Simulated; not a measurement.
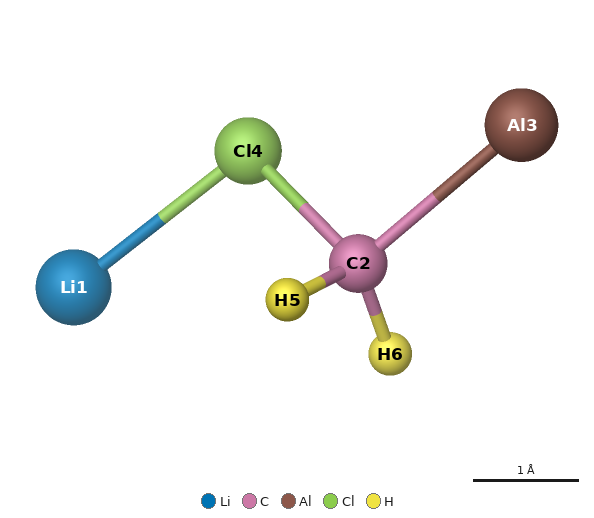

Orthographic view with a scale bar. The species has charge +1 and is a spin singlet. Computed geometry: PBE-D4/def2-SVP optimisation. No frequency run is at hand to confirm it as a minimum.

Give an XYZ file in the frame of the picture: x to the right, y up, z towards the viewer, origin at the mean of the atomic positions.

```xyz
6
CH2AlClLi
Li  -2.30  -0.39  -1.44
C    0.43  -0.16   0.36
Al   2.00   1.17   0.95
Cl  -0.62   0.92  -0.76
H   -0.25  -0.51   1.16
H    0.74  -1.03  -0.27
```

Timing: the run behind this (6 atoms in its input) needed 25 s on 2 threads of Intel Xeon 6975P-C. The host was shared, and the program was a development build.
